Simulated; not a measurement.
```sh
dft run in.yaml --threads 2 --pin off --events-out ev --progress --plain --max-ram 4352MiB
```

```yaml
crystal:
  periodic: [false, false, false]
  atoms:
    - {symbol: O, position_ang: [-1.850043, -0.081608, -0.251000]}
    - {symbol: Ga, position_ang: [-0.184419, 0.172703, -0.089990]}
    - {symbol: Cl, position_ang: [1.214252, -1.453951, 0.706341]}
    - {symbol: H, position_ang: [0.820209, 1.362856, -0.365351]}
basis:
  gaussian: {orbitals: "def2-TZVPPD.json"}
total_charge: -1
hamiltonian: {xc: pbe0, dispersion: d4}
output: {orbitals: {seedname: orbitals}}
```

Work out the structure from the coordinates.

The species is ClGaHO(-). The point group is Cs. All atoms lie on one plane. Coordination: 1 Ga trigonal planar.

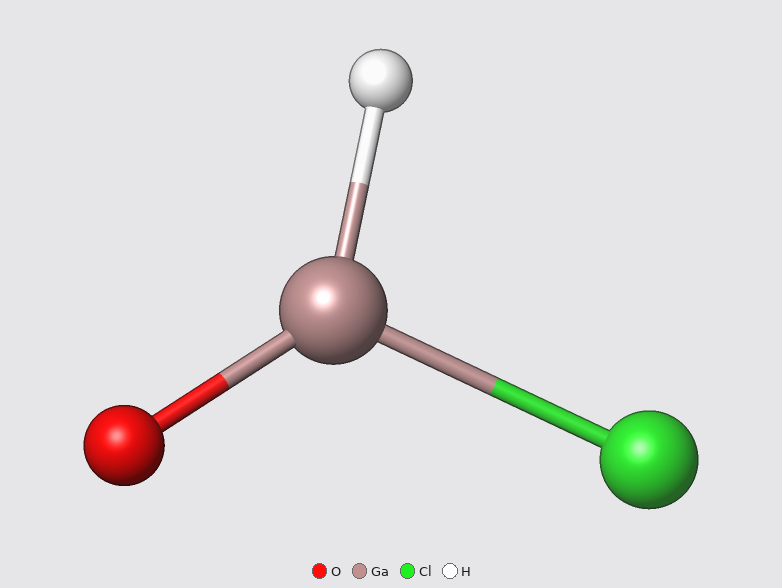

Timing: the PBE0-D4/def2-TZVPPD run behind this (4 atoms in its input) took 2.5 s (wall time) on 2 threads of Intel Xeon Platinum 8375C. The host was shared, so the time is rough. The program was a development build.
